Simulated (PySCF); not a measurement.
## Atomic calculation, with input and output: As⁺

System: As⁺, configuration 1s2 2s2 2p6 3s2 3p6 3d10 4s1 4p2 4d1, multiplicity 5.
Method: unrestricted PBE0, aug-cc-pwCVDZ-PP with ECP10, scalar-relativistic core potential (PySCF).

## Input file
```python
from pyscf import gto, scf, dft, mp, cc
mol = gto.M(atom="As 0 0 0", charge=1, spin=4, symmetry="D2h",
            basis="aug-cc-pwCVDZ-PP",
            ecp="aug-cc-pwCVDZ-PP")
mf = dft.UKS(mol, xc="PBE0")
mf.irrep_nelec = {'Ag': (5, 3), 'B1g': (1, 1), 'B2g': (1, 1), 'B3g': (1, 1), 'B1u': (1, 1), 'B2u': (2, 1), 'B3u': (2, 1)}
mf.kernel()
```

The script is an equivalent of what the driver set up; the driver started from orbitals of its own, so the log can be shorter than this script's would be, and it computed the properties (radii, ⟨L²⟩, response) afterwards. It held the occupations shell by shell, which the script's counts by irreducible representation don't always enforce.

## Log (extracts)
```
damping factor = 0
level_shift factor = 0
DIIS = <class 'pyscf.scf.diis.CDIIS'>
diis_start_cycle = 1
diis_space = 10
diis_damp = 0
SCF conv_tol = 1e-09
SCF conv_tol_grad = None
number electrons alpha = 13  beta = 9
XC functionals = PBE0
    C. Adamo and V. Barone.,  J. Chem. Phys. 110, 6158 (1999)
    M. Ernzerhof and G. E. Scuseria.,  J. Chem. Phys. 110, 5029 (1999)
cycle= 1 E= -331.330510998485  delta_E= -0.0128  |g|= 0.0613  |ddm|= 0.847
cycle= 2 E= -331.346582946238  delta_E= -0.0161  |g|= 0.0573  |ddm|= 0.803
cycle= 3 E= -331.334731563612  delta_E= 0.0119  |g|= 0.0315  |ddm|= 1.71
cycle= 4 E= -331.324790874311  delta_E= 0.00994  |g|= 0.0173  |ddm|= 0.708
cycle= 5 E= -331.332914860194  delta_E= -0.00812  |g|= 0.0239  |ddm|= 0.565
cycle= 6 E= -331.323388095875  delta_E= 0.00953  |g|= 0.00807  |ddm|= 0.761
cycle= 7 E= -331.322882640939  delta_E= 0.000505  |g|= 0.00166  |ddm|= 0.205
cycle= 8 E= -331.322889137406  delta_E= -6.5e-06  |g|= 0.000662  |ddm|= 0.022
cycle= 9 E= -331.322885071975  delta_E= 4.07e-06  |g|= 0.000128  |ddm|= 0.0135
cycle= 10 E= -331.322884788279  delta_E= 2.84e-07  |g|= 8.71e-06  |ddm|= 0.00426
cycle= 11 E= -331.322884788127  delta_E= 1.53e-10  |g|= 8.03e-07  |ddm|= 0.000122
converged SCF energy = -331.322884788127  <S^2> = 6.0006113  2S+1 = 5.0002445
```

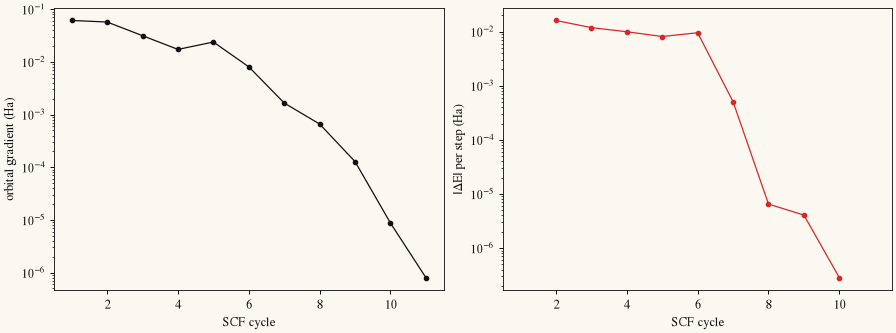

Fig. 1: Convergence: orbital gradient and change of the energy from step to step (the smallest changes aren't drawn) against the SCF cycle. The residual falls almost steadily, with no more than small rises or pauses. It goes from 0.061 to 8.0×10⁻⁷ in 11 steps.

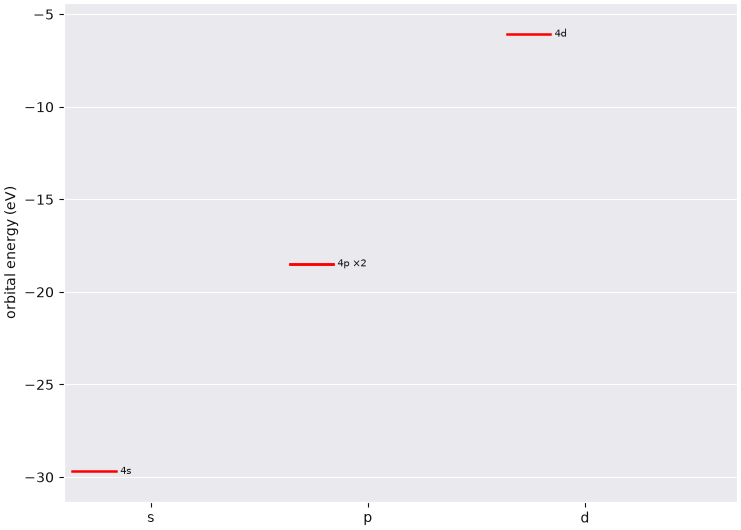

Fig. 2: Orbital energies of the mean field, from the top down to −29.7 eV, by angular momentum, α spin at the left of each column and β at the right; ×n counts the orbitals under one label. Empty levels that the record names by l alone aren't drawn. The highest filled orbital is 4d α at −6.06 eV, the lowest empty one s β at −22.4 eV.

## Results in brief

```
                                                quantity                      value
                                                 outcome                  converged
total energy (valence electrons, under a core potential)        −331.322885 hartree
                                                    ⟨S²⟩                      6.001
                                                    ⟨L²⟩                       7.88
                                          SCF iterations                         11
                                                hardware  1 CPU thread, shared host
                                                CPU time     12 s (integrals apart)
```

## Notes

The driver held the occupations shell by shell, and empty p levels lie below the filled 4d. This is not the ground configuration of the species. ⟨L²⟩ departs from that of the intended term, so the determinant mixes terms. To bear in mind: unstable response matrix: no polarizability.
